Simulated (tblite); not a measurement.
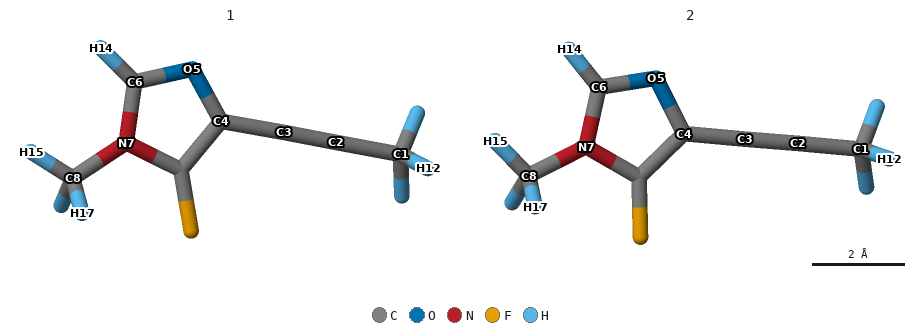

Two geometries of C7H7FNO (charge +1), drawn at one scale. One is the start of a relaxation, the other its converged end. Style: stick. Shown at a tilt.

Method: tblite 0.8.0, GFN2-xTB geometry optimisation, gas phase. 

Q: Which of the two is the end point?

A: Structure 2 is the relaxed one. The energy falls by 10.0 kcal/mol in 51 geometry steps. The atom that moves furthest after the best rigid fit is a C atom (0.27 Å). Largest moves by element: C 0.27 Å, F 0.27 Å, H 0.25 Å, O 0.22 Å, N 0.08 Å. Some distances before and after: C–C 1.482 → 1.424 Å, C–C 1.447 → 1.392 Å, C–O 1.312 → 1.360 Å, C–F 1.351 → 1.307 Å. Bond angles that change, for instance: C–C–C 121.0° → 131.6°, C–C–O 129.5° → 122.4°, N–C–H 115.9° → 109.7°.
